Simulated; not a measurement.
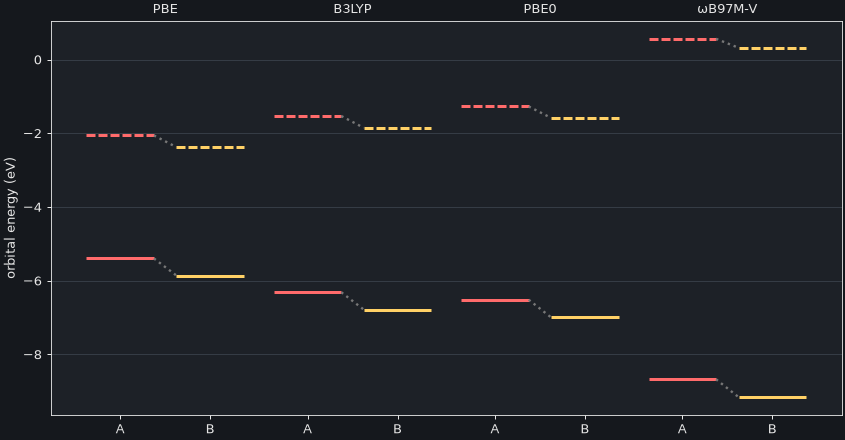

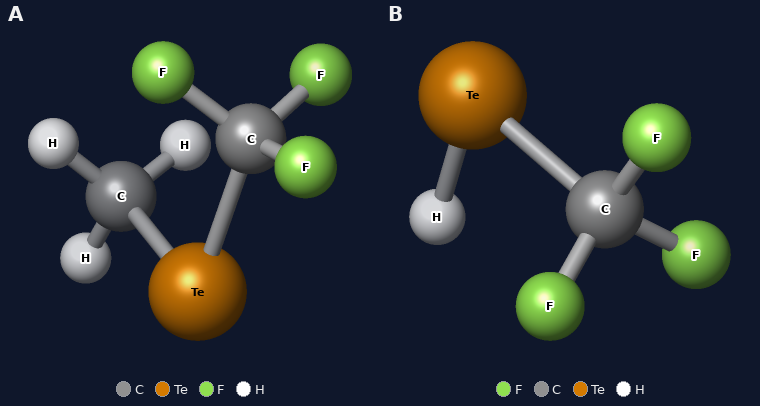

One change: A, C₂H₃F₃Te (SMILES C[Te]C(F)(F)F), becomes B, CHF₃Te (SMILES FC(F)(F)[TeH]). CH₃ on Te is replaced by H. HOMO (solid) and LUMO (dashed) computed in def2-TZVPP at PBE0-D4/def2-TZVP geometries, both minima by their frequencies, gas phase. Empty levels above zero depend strongly on the basis.

> What does the change do to HOMO and LUMO?

PBE: the HOMO falls by 0.46 eV, the LUMO falls by 0.32 eV, and the separation goes from 3.34 to 3.48 eV. B3LYP: the HOMO falls by 0.47 eV, the LUMO falls by 0.32 eV, and the separation goes from 4.78 to 4.93 eV. PBE0: the HOMO falls by 0.48 eV, the LUMO falls by 0.31 eV, and the separation goes from 5.24 to 5.41 eV. ωB97M-V: the HOMO falls by 0.48 eV, the LUMO falls by 0.24 eV, and the separation goes from 9.24 to 9.48 eV.

> Do the functionals agree on the effect?

They agree on the direction for both levels; the HOMO shift lies between −0.48 and −0.46 eV and the LUMO shift between −0.32 and −0.24 eV, while the separations themselves differ by up to 6.0 eV between functionals.

Caveats: core potentials past krypton; spin-orbit coupling is left out, and with Te it can shift these values.
